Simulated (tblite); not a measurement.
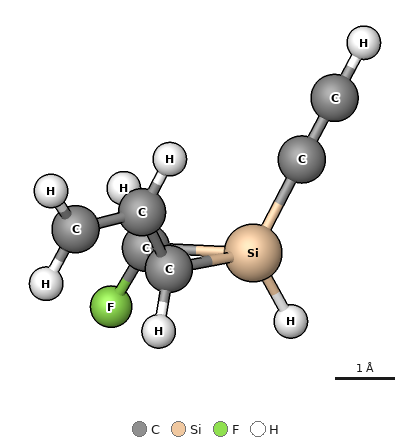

The input geometry (ball-and-stick view, seen at a tilt).

# Geometry relaxation, with input and output: C₆H₇FSi (part 1 of 2)

C₆H₇FSi, computed with GFN2-xTB geometry optimisation, gas phase (tblite 0.8.0).

It belongs to a series of runs on one base structure; here: H on C replaced by vinyl.

### The input
```
{"job": {"kind": "relax", "xc": "GFN2-xTB", "basis": "xTB"}, "charge": 0, "multiplicity": 1}
C      2.675800     0.276800    -2.170800
C      2.169200     0.239800    -1.083500
Si     1.434200     0.175900     0.573000
C      0.327000    -1.303300     0.861900
F      0.359600    -1.923300     2.118600
C     -0.391000     0.022000     0.784500
C     -1.346300     0.090100    -0.325100
C     -2.634200    -0.161700    -0.028100
H      3.124000     0.312300    -3.146500
H      2.256200     0.542500     1.750000
H      0.224100    -1.964000    -0.014500
H     -0.785800     0.413400     1.763000
H     -1.123700     0.319400    -1.337800
H     -3.406700    -0.143800    -0.776400
H     -2.886800    -0.393600     1.009800
```

The first line tells a small driver script what to run in tblite; the rest is the geometry in Å.

Machine: 1 CPU thread, shared host.

Launch command:
```bash
OMP_NUM_THREADS=1 python <driver script> task.json out
```

### Log
```
step      E/eV     max force
  0    -617.40960    2.702
  1    -617.55251    2.227
  2    -617.60702    1.996
  3    -617.64629    1.565
  4    -617.70021    0.433
  5    -617.72808    0.370
  6    -617.73822    0.231
  7    -617.74532    0.195
  8    -617.75160    0.173
  9    -617.75637    0.176
 10    -617.76036    0.184
 11    -617.76430    0.175
 12    -617.76841    0.191
 13    -617.77219    0.153
 14    -617.77520    0.156
 15    -617.77747    0.143
 16    -617.77926    0.100
 17    -617.78095    0.138
 18    -617.78293    0.170
 19    -617.78543    0.148
 20    -617.78828    0.128
 21    -617.79101    0.139
 22    -617.79347    0.134
 23    -617.79606    0.160
 24    -617.79901    0.139
 25    -617.80182    0.116
 26    -617.80387    0.103
 27    -617.80526    0.103
 28    -617.80652    0.092
 29    -617.80816    0.102
 30    -617.81062    0.120
 31    -617.81419    0.183
 32    -617.81861    0.214
 33    -617.82321    0.170
 34    -617.82727    0.174
 35    -617.83066    0.148
 36    -617.83475    0.175
 37    -617.84113    0.255
 38    -617.84548    0.592
 39    -617.85634    0.326
 40    -617.86096    0.172
 41    -617.86431    0.145
 42    -617.86582    0.107
 43    -617.86829    0.126
 44    -617.87123    0.155
 45    -617.87458    0.142
 46    -617.87790    0.135
 47    -617.88205    0.226
 48    -617.88639    0.195
 49    -617.89060    0.194
 50    -617.89338    0.143
 51    -617.89508    0.072
 52    -617.89605    0.076
 53    -617.89724    0.081
 54    -617.89827    0.073
 55    -617.89915    0.063
 56    -617.89975    0.080
 57    -617.90036    0.077
 58    -617.90105    0.081
 59    -617.90185    0.067
 60    -617.90253    0.094
 61    -617.90298    0.065
 62    -617.90327    0.054
 63    -617.90354    0.045
 64    -617.90378    0.035
 65    -617.90402    0.039
 66    -617.90424    0.036
 67    -617.90446    0.053
 68    -617.90465    0.061
 69    -617.90486    0.058
 70    -617.90509    0.052
 71    -617.90531    0.034
 72    -617.90545    0.021
 73    -617.90555    0.024
 74    -617.90566    0.037
 75    -617.90582    0.047
 76    -617.90601    0.040
 77    -617.90618    0.044
 78    -617.90634    0.035
 79    -617.90649    0.034
 80    -617.90668    0.044
 81    -617.90694    0.037
 82    -617.90721    0.030
 83    -617.90734    0.028
 84    -617.90743    0.025
 85    -617.90752    0.029
 86    -617.90763    0.032
 87    -617.90773    0.027
 88    -617.90779    0.019
 89    -617.90782    0.015
 90    -617.90785    0.013
 91    -617.90790    0.015
 92    -617.90798    0.019
 93    -617.90808    0.026
 94    -617.90814    0.014
 95    -617.90816    0.010
```

### Trajectory as extended XYZ (Å, eV, eV/Å), 32 of the 96 frames kept, from step=0 to step=95
```
15
Properties=species:S:1:pos:R:3:forces:R:3 step=0 energy=-617.40960
C     2.6758    0.2768   -2.1708    0.4820   0.0640  -1.0480
C     2.1692    0.2398   -1.0835    0.0280   0.0430  -0.2030
Si    1.4342    0.1759    0.5730    1.8410   0.6760   0.9180
C     0.3270   -1.3033    0.8619    0.7450  -0.9720   0.4010
F     0.3596   -1.9233    2.1186   -0.2860   0.0310  -1.0680
C    -0.3910    0.0220    0.7845   -0.8950   0.8620   0.6300
C    -1.3463    0.0901   -0.3251   -2.5260  -0.1570   0.9460
C    -2.6342   -0.1617   -0.0281    0.9940   0.1790   0.0940
H     3.1240    0.3123   -3.1465   -0.3250  -0.0340   0.7040
H     2.2562    0.5425    1.7500   -0.3220  -0.0030  -0.4950
H     0.2241   -1.9640   -0.0145   -0.3970  -0.1700   0.9710
H    -0.7858    0.4134    1.7630    0.2030  -0.6380  -0.9760
H    -1.1237    0.3194   -1.3378    0.7180   0.0920  -0.4130
H    -3.4067   -0.1438   -0.7764   -0.0760  -0.0700   0.1280
H    -2.8868   -0.3936    1.0098   -0.1860   0.0970  -0.5870
15
Properties=species:S:1:pos:R:3:forces:R:3 step=3 energy=-617.64629
C     2.6855    0.2791   -2.1912   -0.5440  -0.0100   1.2060
C     2.1728    0.2428   -1.0947    0.4100   0.0800  -0.8120
Si    1.4812    0.1893    0.5968   -0.0090  -0.0250  -0.2500
C     0.3613   -1.3045    0.8690    0.2510   0.2650  -0.2240
F     0.3456   -1.9323    2.0827   -0.1720  -0.2420  -0.0640
C    -0.3955    0.0385    0.7867    0.3510  -0.0070  -0.3640
C    -1.3804    0.1027   -0.3127   -1.1950  -0.1180   0.4440
C    -2.6595   -0.1643   -0.0205    1.4670   0.3920  -0.3770
H     3.1176    0.3112   -3.1342    0.2050   0.0050  -0.5170
H     2.2532    0.5490    1.7422    0.2850   0.2730   0.3170
H     0.2037   -1.9781    0.0276   -0.2280  -0.1920   0.4220
H    -0.7849    0.3894    1.7371   -0.0940  -0.2180   0.0010
H    -1.0960    0.3182   -1.3336    0.2720  -0.0280   0.1590
H    -3.4090   -0.1481   -0.7674   -0.5520  -0.0710  -0.2890
H    -2.8999   -0.3908    0.9903   -0.4460  -0.1030   0.3490
15
Properties=species:S:1:pos:R:3:forces:R:3 step=6 energy=-617.73822
C     2.6866    0.2824   -2.1906    0.1090   0.0340  -0.2010
C     2.1791    0.2491   -1.1024    0.0540   0.0530   0.0430
Si    1.5059    0.1979    0.5940   -0.0200   0.0650   0.0820
C     0.3908   -1.2911    0.8600   -0.1520  -0.1400   0.0010
F     0.3264   -1.9513    2.0608   -0.0370   0.0570   0.1190
C    -0.3766    0.0467    0.7663    0.0530  -0.0230   0.0910
C    -1.3986    0.1157   -0.3008    0.2010  -0.0700  -0.0100
C    -2.6602   -0.1552   -0.0251   -0.1310   0.0360   0.0250
H     3.1206    0.3103   -3.1477   -0.0180  -0.0080  -0.0450
H     2.2716    0.5735    1.7580    0.1060   0.1810   0.0250
H     0.1770   -2.0012    0.0741   -0.0520  -0.1280  -0.1410
H    -0.7880    0.3598    1.7228    0.0640  -0.1130   0.0530
H    -1.0667    0.3142   -1.3110    0.0200   0.0190   0.0160
H    -3.4359   -0.1554   -0.7713   -0.0090  -0.0120   0.0380
H    -2.9364   -0.3930    0.9912   -0.1850   0.0470  -0.0970
15
Properties=species:S:1:pos:R:3:forces:R:3 step=9 energy=-617.75637
C     2.6938    0.2876   -2.2005   -0.0280   0.0180   0.0830
C     2.1922    0.2587   -1.1064    0.0580   0.0430   0.0360
Si    1.5134    0.2042    0.6007    0.0040  -0.1660  -0.0280
C     0.3859   -1.3030    0.8560    0.0770   0.0260  -0.0070
F     0.3151   -1.9495    2.0676   -0.0110   0.0630   0.0150
C    -0.3674    0.0436    0.7693   -0.0540  -0.1370   0.0170
C    -1.3927    0.1102   -0.2948   -0.1450  -0.0140   0.0250
C    -2.6646   -0.1460   -0.0264    0.0580   0.0010  -0.0220
H     3.1205    0.3091   -3.1615   -0.0200   0.0000  -0.0210
H     2.2897    0.6049    1.7631   -0.0340   0.0810  -0.1530
H     0.1621   -2.0229    0.0740    0.0160   0.0220  -0.0060
H    -0.7813    0.3358    1.7280    0.0230  -0.0410   0.1370
H    -1.0545    0.3147   -1.3019   -0.0190  -0.0170   0.0030
H    -3.4448   -0.1582   -0.7698    0.1060   0.0480  -0.0360
H    -2.9717   -0.3868    0.9806   -0.0310   0.0740  -0.0410
15
Properties=species:S:1:pos:R:3:forces:R:3 step=12 energy=-617.76841
C     2.6976    0.2941   -2.2015   -0.0110   0.0020   0.0210
C     2.2092    0.2712   -1.1009    0.0130  -0.0150   0.0100
Si    1.5158    0.1862    0.6009   -0.0090   0.0020  -0.0720
C     0.3869   -1.3148    0.8541    0.0120  -0.0450   0.0370
F     0.3081   -1.9381    2.0775    0.0360  -0.0800  -0.0440
C    -0.3709    0.0248    0.7782    0.0060   0.0880   0.0040
C    -1.3949    0.1036   -0.2884    0.0820   0.0410   0.0500
C    -2.6670   -0.1409   -0.0287   -0.0690  -0.0090  -0.0030
H     3.1152    0.3086   -3.1698   -0.0490   0.0210   0.0870
H     2.2962    0.6388    1.7415   -0.0540   0.0210  -0.1260
H     0.1576   -2.0334    0.0689    0.0490   0.0150   0.1190
H    -0.7709    0.3124    1.7503    0.0230  -0.0840  -0.0590
H    -1.0526    0.3122   -1.2953   -0.0160  -0.0550   0.0600
H    -3.4351   -0.1513   -0.7778   -0.0230   0.0690  -0.1770
H    -2.9995   -0.3709    0.9690    0.0110   0.0290   0.0910
15
Properties=species:S:1:pos:R:3:forces:R:3 step=15 energy=-617.77747
C     2.6987    0.2995   -2.1991    0.0020  -0.0080  -0.0310
C     2.2234    0.2786   -1.0946   -0.0400  -0.0530  -0.0140
Si    1.5169    0.1721    0.5931   -0.0680   0.1090   0.0180
C     0.3927   -1.3236    0.8578   -0.0590   0.0020   0.0420
F     0.3069   -1.9425    2.0798    0.0650  -0.1150   0.0540
C    -0.3693    0.0177    0.7834    0.0260   0.0080   0.0040
C    -1.3972    0.1032   -0.2758   -0.0170  -0.0360   0.0070
C    -2.6756   -0.1364   -0.0319   -0.0110   0.0510  -0.0020
H     3.1060    0.3115   -3.1681    0.0200   0.0380  -0.0290
H     2.2947    0.6698    1.7079    0.0120   0.0290   0.0110
H     0.1587   -2.0432    0.0813    0.0360  -0.0730  -0.0220
H    -0.7614    0.2828    1.7625   -0.0170   0.0110  -0.0060
H    -1.0506    0.3025   -1.2820    0.0030  -0.0380   0.0110
H    -3.4273   -0.1365   -0.8040    0.0490   0.0490   0.0020
H    -3.0211   -0.3533    0.9676   -0.0010   0.0270  -0.0450
15
Properties=species:S:1:pos:R:3:forces:R:3 step=18 energy=-617.78293
C     2.6986    0.3014   -2.2005   -0.0200  -0.0040   0.0030
C     2.2253    0.2743   -1.0948   -0.0610  -0.0400  -0.0410
Si    1.5075    0.1787    0.5901    0.0100  -0.0410   0.0140
C     0.3893   -1.3315    0.8657    0.1140  -0.0090  -0.0140
F     0.3169   -1.9612    2.0873    0.0310   0.0100  -0.0530
C    -0.3691    0.0130    0.7887   -0.0960  -0.1330   0.0440
C    -1.3981    0.0978   -0.2678   -0.0120  -0.0100  -0.0280
C    -2.6808   -0.1257   -0.0342    0.0390   0.0370  -0.0080
H     3.1035    0.3195   -3.1706    0.0260   0.0280  -0.0190
H     2.2952    0.6927    1.6897    0.0060   0.0280   0.0350
H     0.1665   -2.0574    0.0872    0.0280   0.0260   0.0430
H    -0.7589    0.2683    1.7692   -0.0550   0.0700   0.0510
H    -1.0493    0.2903   -1.2731    0.0370  -0.0260  -0.0380
H    -3.4164   -0.1192   -0.8210    0.0020   0.0370   0.0370
H    -3.0345   -0.3385    0.9620   -0.0490   0.0270  -0.0260
15
Properties=species:S:1:pos:R:3:forces:R:3 step=21 energy=-617.79101
C     2.6951    0.3039   -2.2048   -0.0350   0.0050   0.0100
C     2.2151    0.2589   -1.1017   -0.0810  -0.0070  -0.0250
Si    1.4930    0.1836    0.5884    0.0820  -0.0800  -0.0080
C     0.4019   -1.3466    0.8781    0.0630  -0.0220  -0.0060
F     0.3416   -1.9917    2.0925    0.0410   0.0740  -0.0140
C    -0.3821   -0.0168    0.8070    0.0640   0.0240   0.0330
C    -1.3980    0.0850   -0.2593    0.0870  -0.0480   0.0080
C    -2.6868   -0.1014   -0.0394   -0.0180  -0.0150  -0.0240
H     3.1034    0.3387   -3.1760   -0.0090   0.0040   0.0760
H     2.2954    0.7355    1.6640   -0.0520  -0.0200  -0.0080
H     0.1863   -2.0773    0.1021    0.0290   0.0600  -0.0130
H    -0.7655    0.2559    1.7882   -0.0540  -0.0280  -0.0410
H    -1.0400    0.2640   -1.2648    0.0640  -0.0320   0.0050
H    -3.3984   -0.0817   -0.8433   -0.1300   0.0470  -0.0180
H    -3.0655   -0.3075    0.9470   -0.0520   0.0370   0.0260
15
Properties=species:S:1:pos:R:3:forces:R:3 step=25 energy=-617.80182
C     2.6801    0.3073   -2.2063   -0.0240   0.0130   0.0090
C     2.1769    0.2371   -1.1158   -0.0270   0.0370   0.0090
Si    1.4930    0.1726    0.5867   -0.0370   0.0260   0.0330
C     0.4290   -1.3621    0.8922   -0.0980   0.0350   0.0050
F     0.3858   -2.0123    2.0997    0.0440   0.0200   0.0790
C    -0.3826   -0.0449    0.8279   -0.0100   0.0170  -0.1000
C    -1.3898    0.0568   -0.2497   -0.1070  -0.0170  -0.0140
C    -2.6930   -0.0763   -0.0519    0.0290   0.0030  -0.0050
H     3.1040    0.3626   -3.1668    0.0060  -0.0120  -0.0310
H     2.2827    0.7753    1.6388    0.0100  -0.0110   0.0490
H     0.2183   -2.0862    0.1118    0.0070  -0.0200  -0.0550
H    -0.7875    0.2364    1.7985    0.0520  -0.0990  -0.0290
H    -1.0119    0.2221   -1.2524    0.0250  -0.0720   0.0410
H    -3.4028   -0.0255   -0.8638    0.0730   0.0190   0.0700
H    -3.1067   -0.2606    0.9291    0.0570   0.0620  -0.0630
15
Properties=species:S:1:pos:R:3:forces:R:3 step=28 energy=-617.80652
C     2.6708    0.3117   -2.2067   -0.0160   0.0120   0.0020
C     2.1588    0.2332   -1.1204   -0.0030   0.0470   0.0030
Si    1.4881    0.1692    0.5884   -0.0170   0.0380   0.0050
C     0.4305   -1.3708    0.8994    0.0540  -0.0060  -0.0360
F     0.4113   -2.0179    2.1126   -0.0230   0.0550  -0.0580
C    -0.3852   -0.0588    0.8306   -0.0440  -0.0650   0.0150
C    -1.3910    0.0408   -0.2455    0.0400   0.0240  -0.0310
C    -2.6960   -0.0625   -0.0584    0.0000   0.0320   0.0110
H     3.1024    0.3729   -3.1648   -0.0240  -0.0180   0.0080
H     2.2775    0.7986    1.6266   -0.0100  -0.0340   0.0380
H     0.2351   -2.0945    0.1115   -0.0070  -0.0170   0.0640
H    -0.7894    0.2100    1.8031    0.0170  -0.0370   0.0170
H    -0.9966    0.1914   -1.2416    0.0010  -0.0650  -0.0650
H    -3.3962    0.0063   -0.8725    0.0040  -0.0020  -0.0380
H    -3.1244   -0.2273    0.9157    0.0280   0.0370   0.0650
15
Properties=species:S:1:pos:R:3:forces:R:3 step=31 energy=-617.81419
C     2.6480    0.3225   -2.2062   -0.0040   0.0120   0.0000
C     2.1213    0.2384   -1.1269    0.0300   0.0640   0.0290
Si    1.4719    0.1767    0.5928    0.0130   0.0680  -0.0770
C     0.4475   -1.3831    0.9034    0.1110  -0.0360  -0.0310
F     0.4540   -2.0159    2.1223   -0.0480   0.0020  -0.0010
C    -0.3997   -0.0990    0.8351    0.1370   0.0860   0.0850
C    -1.3901    0.0170   -0.2473    0.0960  -0.0870   0.0120
C    -2.6989   -0.0283   -0.0677    0.0180   0.0630  -0.0190
H     3.0936    0.3867   -3.1593   -0.0660  -0.0240   0.0470
H     2.2638    0.8258    1.6187   -0.0410  -0.0580   0.0200
H     0.2651   -2.1156    0.1262   -0.0020  -0.1110  -0.0260
H    -0.7906    0.1540    1.8146   -0.1070   0.0180   0.0420
H    -0.9694    0.1152   -1.2399   -0.0780  -0.0310  -0.0600
H    -3.3796    0.0636   -0.8937   -0.0860  -0.0240  -0.0530
H    -3.1414   -0.1556    0.9060    0.0270   0.0580   0.0340
15
Properties=species:S:1:pos:R:3:forces:R:3 step=34 energy=-617.82727
C     2.6131    0.3374   -2.2019    0.0250   0.0170  -0.0100
C     2.0709    0.2678   -1.1303    0.0830   0.0820   0.0330
Si    1.4534    0.2049    0.5944    0.0250  -0.0340   0.0300
C     0.4802   -1.3907    0.8923   -0.0130  -0.0100   0.0220
F     0.4952   -1.9904    2.1274    0.0210  -0.0870   0.0360
C    -0.4033   -0.1305    0.8347    0.0330   0.0470  -0.0120
C    -1.3776   -0.0184   -0.2621   -0.0870  -0.0710   0.0670
C    -2.6898    0.0166   -0.0788    0.0790   0.0070  -0.0330
H     3.0734    0.3884   -3.1452   -0.0410  -0.0110  -0.0770
H     2.2385    0.8117    1.6485   -0.0100  -0.0090   0.0060
H     0.2973   -2.1474    0.1375    0.0460  -0.0450  -0.0280
H    -0.8061    0.0914    1.8186   -0.1220   0.0470  -0.0500
H    -0.9498    0.0104   -1.2596   -0.1060   0.0010   0.0640
H    -3.3756    0.1135   -0.9058    0.0210  -0.0470   0.0780
H    -3.1242   -0.0623    0.9084    0.0440   0.1130  -0.1250
15
Properties=species:S:1:pos:R:3:forces:R:3 step=37 energy=-617.84113
C     2.5899    0.3564   -2.2018    0.0120   0.0160  -0.0050
C     2.0525    0.3066   -1.1268    0.0790   0.0460   0.0070
Si    1.4378    0.2165    0.5969    0.0200  -0.1450   0.0620
C     0.5087   -1.4123    0.8945   -0.0780   0.0340   0.0560
F     0.5402   -1.9977    2.1411    0.0500  -0.0430  -0.0840
C    -0.4046   -0.1633    0.8467   -0.1530  -0.1940  -0.0630
C    -1.3716   -0.0654   -0.2570   -0.0570   0.0670  -0.0510
C    -2.6791    0.0645   -0.0952    0.0160  -0.0360   0.0380
H     3.0428    0.3954   -3.1489   -0.0300   0.0050  -0.0820
H     2.2155    0.8280    1.6497    0.0280   0.0260   0.0560
H     0.3411   -2.1920    0.1497    0.0470   0.1670   0.1030
H    -0.8402    0.0347    1.8251    0.0170   0.0450  -0.1150
H    -0.9530   -0.0877   -1.2567    0.0250  -0.0420   0.0340
H    -3.3596    0.1634   -0.9239    0.0470  -0.0440  -0.0100
H    -3.1247    0.0551    0.8848   -0.0240   0.0970   0.0560
15
Properties=species:S:1:pos:R:3:forces:R:3 step=40 energy=-617.86096
C     2.5393    0.3958   -2.1992   -0.0170   0.0100   0.0000
C     2.0141    0.3833   -1.1158    0.0540  -0.0740  -0.0040
Si    1.3981    0.2202    0.6071    0.0050  -0.0510  -0.0610
C     0.5521   -1.4482    0.9106   -0.0280  -0.0020   0.0430
F     0.6491   -2.0165    2.1620   -0.0190  -0.0090  -0.0530
C    -0.4330   -0.2585    0.8607   -0.0030  -0.1350  -0.0530
C    -1.3754   -0.1507   -0.2569    0.0110  -0.0310  -0.0420
C    -2.6560    0.1547   -0.1210   -0.0470   0.0430   0.0190
H     2.9767    0.4138   -3.1574   -0.0590   0.0430   0.0300
H     2.1630    0.8577    1.6495    0.0360   0.0590   0.1260
H     0.4453   -2.2525    0.1836   -0.0370   0.1670   0.0210
H    -0.9002   -0.0751    1.8263    0.0980   0.0490  -0.0590
H    -0.9589   -0.3006   -1.2471    0.0020  -0.0570   0.0660
H    -3.3072    0.2707   -0.9672   -0.0400  -0.0380  -0.0870
H    -3.1114    0.3081    0.8428    0.0440   0.0260   0.0550
15
Properties=species:S:1:pos:R:3:forces:R:3 step=43 energy=-617.86829
C     2.5275    0.4016   -2.1982   -0.0250   0.0070   0.0320
C     2.0091    0.3891   -1.1120    0.0490  -0.0730   0.0240
Si    1.3952    0.2227    0.6098    0.0410   0.0420   0.0640
C     0.5554   -1.4454    0.9148    0.0590  -0.0180  -0.0340
F     0.6637   -2.0172    2.1591   -0.0540  -0.0430   0.0610
C    -0.4383   -0.2773    0.8506    0.0550   0.1120   0.0200
C    -1.3778   -0.1670   -0.2652   -0.0470  -0.0470   0.0240
C    -2.6514    0.1687   -0.1249   -0.0030   0.0120   0.0500
H     2.9602    0.4178   -3.1563   -0.0280   0.0480  -0.0420
H     2.1523    0.8432    1.6784   -0.0510   0.0070  -0.0100
H     0.4581   -2.2390    0.1836   -0.0290  -0.0170  -0.0920
H    -0.9034   -0.0747    1.8096    0.0500   0.0380   0.0540
H    -0.9638   -0.3416   -1.2483    0.0050  -0.0780  -0.0590
H    -3.3066    0.2737   -0.9705   -0.0430  -0.0040  -0.0190
H    -3.0846    0.3477    0.8478    0.0220   0.0140  -0.0710
15
Properties=species:S:1:pos:R:3:forces:R:3 step=46 energy=-617.87790
C     2.5156    0.4163   -2.1984   -0.0310  -0.0070   0.0410
C     2.0388    0.3954   -1.0928    0.0120  -0.0710  -0.0010
Si    1.4049    0.2246    0.6238   -0.0310  -0.0540  -0.0190
C     0.5702   -1.4516    0.9193   -0.0500   0.0250  -0.0390
F     0.6629   -2.0355    2.1634   -0.0580  -0.0020  -0.1050
C    -0.4315   -0.2874    0.8438   -0.0110   0.0870  -0.0150
C    -1.3867   -0.2029   -0.2649    0.0590   0.1010  -0.0680
C    -2.6460    0.1920   -0.1336    0.0430  -0.0950   0.0370
H     2.9180    0.4327   -3.1714   -0.0310   0.0530   0.0310
H     2.1329    0.8434    1.7119   -0.0310   0.0270  -0.0080
H     0.4671   -2.2308    0.1689    0.0430   0.0000   0.0440
H    -0.8995   -0.0693    1.7976    0.0740   0.0200   0.0990
H    -0.9847   -0.4146   -1.2478   -0.0150  -0.1190   0.0010
H    -3.3103    0.2673   -0.9807    0.0550   0.0200   0.1210
H    -3.0563    0.4226    0.8389   -0.0280   0.0160  -0.1190
```

Run time: the GFN2-xTB geometry optimisation behind this (15 atoms in its input) took 0.57 s of wall time on one thread of Arm Neoverse V2, with a peak memory of 0.18 GiB. The machine was shared, so the time is rough.
